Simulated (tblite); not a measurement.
# B2SiNH5 (SMILES B1NB[SiH2]1): GFN2-xTB

We compute a structure relaxation of B2SiNH5. 

Program for the calculation: tblite 0.8.0.

17 further runs of the same task are left out: 17 set aside as unsound or not needed.

## 1. The structure to begin with

B2SiNH5 has 9 atoms, charge 0, and is taken as a singlet. SMILES: `B1NB[SiH2]1`. Geometry: relaxed at GFN2-xTB. The run starts from this shape.

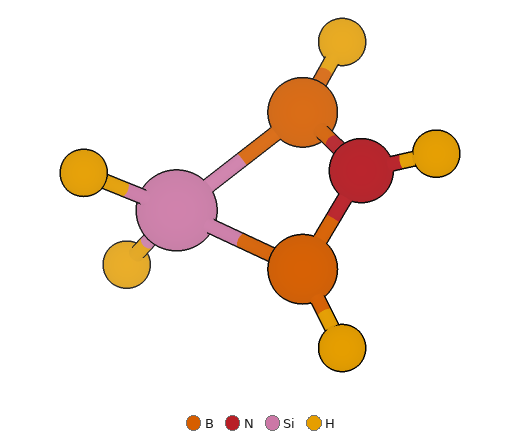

Viewed from a chosen angle; boron orange, nitrogen red, silicon pink, hydrogen amber.

## 2. A geometry optimisation at GFN2-xTB

The input, molecule.xyz:

```xyz
9

B     -0.814080     0.681950    -0.489850
N      0.529030     1.063100    -0.229930
B      1.146220    -0.148320     0.180350
Si    -0.593570    -1.047060     0.436380
H     -1.518680     1.314410    -1.182560
H      0.984440     1.932100    -0.486140
H      2.307000    -0.305840     0.127090
H     -0.935690    -2.347690    -0.172390
H     -1.104660    -1.142640     1.817060
```

The input, run.py:

```python
import json
import numpy as np
from tblite.interface import Calculator
from tblite.interface import symbols_to_numbers
from scipy.optimize import minimize

symbols = list(map(str, np.loadtxt("molecule.xyz", skiprows=2, usecols=0, dtype=str, ndmin=1)))
numbers = np.array(symbols_to_numbers(symbols))
positions = np.loadtxt("molecule.xyz", skiprows=2, usecols=(1, 2, 3), ndmin=2) / 0.52917721

xtb = Calculator("GFN2-xTB", numbers, positions, charge=0, uhf=0)
xtb.set("verbosity", 0)
xtb.set("accuracy", 0.01)
last, frames, energies, grads = [None], [], [], []

def fun(x):
    xtb.update(x.reshape(-1, 3))
    last[0] = xtb.singlepoint(last[0])
    return float(last[0].get('energy')), last[0].get('gradient').ravel()

def show(x):
    e, g = fun(x)
    frames.append(x.reshape(-1, 3).tolist())
    energies.append(e)
    grads.append(g.reshape(-1, 3).tolist())
    print(f"{len(energies) - 1:4d} {e:16.9f} {np.abs(g).max():12.3e} {np.linalg.norm(g):12.3e}")

print("step      energy/Eh       max grad     grad norm")
show(positions.ravel())
opt = minimize(fun, positions.ravel(), jac=True, method="BFGS", callback=show, options={"gtol": 3e-05, "maxiter": 500})
print("converged:", opt.success, "-", opt.message)
fun(opt.x)
result = last[0]
final = opt.x.reshape(-1, 3)
print("final geometry (angstrom)")
for s, p in zip(symbols, final * 0.529177210903):
    print(f"{s:<2} {p[0]:12.6f} {p[1]:12.6f} {p[2]:12.6f}")
print(f"total energy: {result.get('energy') * 627.5095:.8f} kcal/mol")
eps = np.atleast_2d(result.get("orbital-energies")) * 27.211386
occ = np.atleast_2d(result.get("orbital-occupations"))
filled = occ.sum(axis=0) if eps.shape[0] == 1 else occ[0]
homo = np.nonzero(filled > 0.5)[0].max()
print(f"HOMO {eps[0, homo]:.4f} eV")
if homo + 1 < eps.shape[1]:
    print(f"LUMO {eps[0, homo + 1]:.4f} eV, gap {eps[0, homo + 1] - eps[0, homo]:.4f} eV")
mu = result.get("dipole") * 2.541746
print(f"|mu|: {np.linalg.norm(mu):.4f} D, components " + " ".join(f"{c:.4f}" for c in mu))
q = result.get("charges")
print("Charges:", " ".join(f"{s}{i + 1}={c:+.4f}" for i, (s, c) in enumerate(zip(symbols, q))))
out = {k: np.asarray(result.get(k)).tolist() for k in ("energy", "gradient", "charges", "dipole", "orbital-energies", "orbital-occupations")}
out.update(symbols=symbols, positions=(positions * 0.529177210903).tolist(), final=final.tolist(), frames=frames, step_energies=energies, grads=grads, success=bool(opt.success))
json.dump(out, open("results.json", "w"))
```

The run is started by

```bash
$ python run.py
```

The log of the run:

```text
step      energy/Eh       max grad     grad norm
   0     -9.653129939    4.035e-04    8.308e-04
   1     -9.653130462    1.788e-04    4.683e-04
   2     -9.653130766    1.047e-04    2.521e-04
   3     -9.653130840    1.082e-04    2.461e-04
   4     -9.653130966    1.041e-04    2.408e-04
   5     -9.653131156    1.053e-04    2.678e-04
   6     -9.653131317    1.018e-04    3.092e-04
   7     -9.653131454    1.351e-04    3.144e-04
   8     -9.653131664    1.604e-04    3.298e-04
   9     -9.653131931    1.809e-04    4.019e-04
  10     -9.653132261    2.616e-04    4.841e-04
  11     -9.653132705    2.719e-04    5.195e-04
  12     -9.653133136    1.793e-04    4.637e-04
  13     -9.653133487    1.835e-04    4.025e-04
  14     -9.653133786    2.271e-04    4.228e-04
  15     -9.653134155    2.438e-04    5.061e-04
  16     -9.653134699    2.368e-04    6.087e-04
  17     -9.653135438    2.839e-04    6.701e-04
  18     -9.653136252    2.530e-04    6.592e-04
  19     -9.653136997    2.789e-04    6.231e-04
  20     -9.653137673    2.680e-04    6.118e-04
  21     -9.653138349    3.278e-04    6.124e-04
  22     -9.653139034    3.290e-04    5.869e-04
  23     -9.653139638    2.232e-04    5.246e-04
  24     -9.653140098    1.975e-04    4.622e-04
  25     -9.653140457    1.507e-04    4.196e-04
  26     -9.653140762    1.829e-04    3.725e-04
  27     -9.653140987    1.251e-04    2.973e-04
  28     -9.653141115    8.579e-05    2.257e-04
  29     -9.653141192    7.406e-05    1.953e-04
  30     -9.653141261    1.131e-04    1.911e-04
  31     -9.653141328    9.866e-05    1.770e-04
  32     -9.653141373    6.067e-05    1.341e-04
  33     -9.653141398    4.059e-05    1.014e-04
  34     -9.653141415    4.596e-05    1.006e-04
  35     -9.653141436    6.138e-05    1.185e-04
  36     -9.653141464    6.886e-05    1.301e-04
  37     -9.653141490    6.398e-05    1.126e-04
  38     -9.653141508    3.233e-05    8.473e-05
  39     -9.653141519    3.130e-05    7.774e-05
  40     -9.653141531    4.540e-05    8.648e-05
  41     -9.653141546    6.716e-05    9.806e-05
  42     -9.653141563    6.950e-05    9.649e-05
  43     -9.653141578    4.313e-05    7.625e-05
  44     -9.653141586    2.431e-05    5.570e-05
converged: True - Optimization terminated successfully.
final geometry (angstrom)
B     -0.818848     0.686095    -0.486393
N      0.533467     1.053386    -0.255190
B      1.149310    -0.147593     0.186966
Si    -0.592782    -1.044678     0.439070
H     -1.537287     1.332652    -1.151273
H      0.991641     1.915870    -0.526788
H      2.312528    -0.298220     0.165682
H     -0.926393    -2.339567    -0.187439
H     -1.111627    -1.157935     1.815374
total energy: -6057.43805008 kcal/mol
HOMO -8.9755 eV
LUMO -6.4678 eV, gap 2.5077 eV
|mu|: 2.5448 D, components 1.1904 2.0303 -0.9681
Charges: B1=+0.1824 N2=-0.3023 B3=+0.1824 Si4=+0.3110 H5=-0.1182 H6=+0.1292 H7=-0.1182 H8=-0.1374 H9=-0.1291
```

It took 0.96 s on 1 thread of Intel Xeon at 2.70GHz, shared host.

Steps, from the record of the run:

| step | energy from the first frame kept (eV) | largest force (eV/Å) |
| --- | --- | --- |
| 0 | 0.0000 | 0.0226 |
| 2 | 0.0000 | 0.0064 |
| 4 | 0.0000 | 0.0072 |
| 6 | 0.0000 | 0.0080 |
| 8 | 0.0000 | 0.0092 |
| 10 | -0.0001 | 0.0142 |
| 12 | -0.0001 | 0.0104 |
| 14 | -0.0001 | 0.0125 |
| 16 | -0.0001 | 0.0142 |
| 18 | -0.0002 | 0.0156 |
| 20 | -0.0002 | 0.0155 |
| 22 | -0.0002 | 0.0176 |
| 24 | -0.0003 | 0.0119 |
| 26 | -0.0003 | 0.0110 |
| 28 | -0.0003 | 0.0056 |
| 30 | -0.0003 | 0.0064 |
| 32 | -0.0003 | 0.0048 |
| 34 | -0.0003 | 0.0025 |
| 36 | -0.0003 | 0.0048 |
| 38 | -0.0003 | 0.0023 |
| 40 | -0.0003 | 0.0025 |
| 42 | -0.0003 | 0.0037 |
| 44 | -0.0003 | 0.0014 |

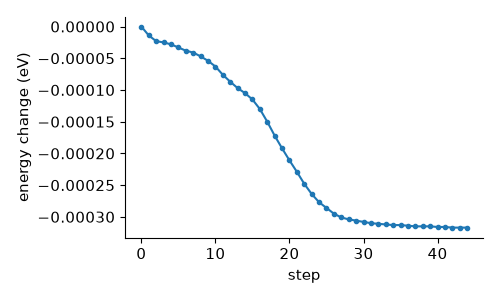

Energy along the run.

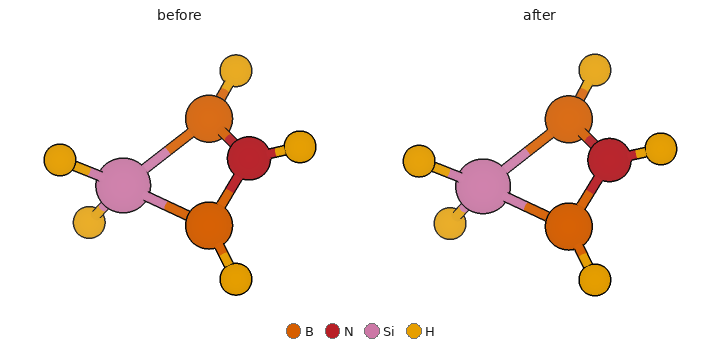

Before and after, at one scale.

After the run. Bond lengths: B1–N2 1.420 Å, N2–B3 1.420 Å, B1–Si4 1.976 Å, B3–Si4 1.976 Å, B1–H5 1.173 Å, N2–H6 1.014 Å, B3–H7 1.173 Å, Si4–H8 1.477 Å, Si4–H9 1.475 Å. Some angles: B1–N2–B3 104.2°, N2–B1–Si4 92.4°, N2–B3–Si4 92.4°, B1–Si4–B3 69.1°, B1–N2–H6 127.4°, B3–N2–H6 127.4°, N2–B1–H5 122.2°, Si4–B1–H5 144.9°, N2–B3–H7 122.2°, Si4–B3–H7 144.9°.

## 3. Summary of results

At GFN2-xTB:

```
               quantity        value
total energy at the end  -9.65314 Eh
          dipole moment       2.54 D
            HOMO energy     -8.98 eV
            LUMO energy     -6.47 eV
          HOMO–LUMO gap      2.51 eV
```

**Reading.** At the final geometry: Bond lengths: B1–N2 1.420 Å, N2–B3 1.420 Å, B1–Si4 1.976 Å, B3–Si4 1.976 Å, B1–H5 1.173 Å, N2–H6 1.014 Å, B3–H7 1.173 Å, Si4–H8 1.477 Å, Si4–H9 1.475 Å. Some angles: B1–N2–B3 104.2°, N2–B1–Si4 92.4°, N2–B3–Si4 92.4°, B1–Si4–B3 69.1°, B1–N2–H6 127.4°, B3–N2–H6 127.4°, N2–B1–H5 122.2°, Si4–B1–H5 144.9°, N2–B3–H7 122.2°, Si4–B3–H7 144.9°. The optimisation took 44 steps and changed the energy by -0.000 eV.
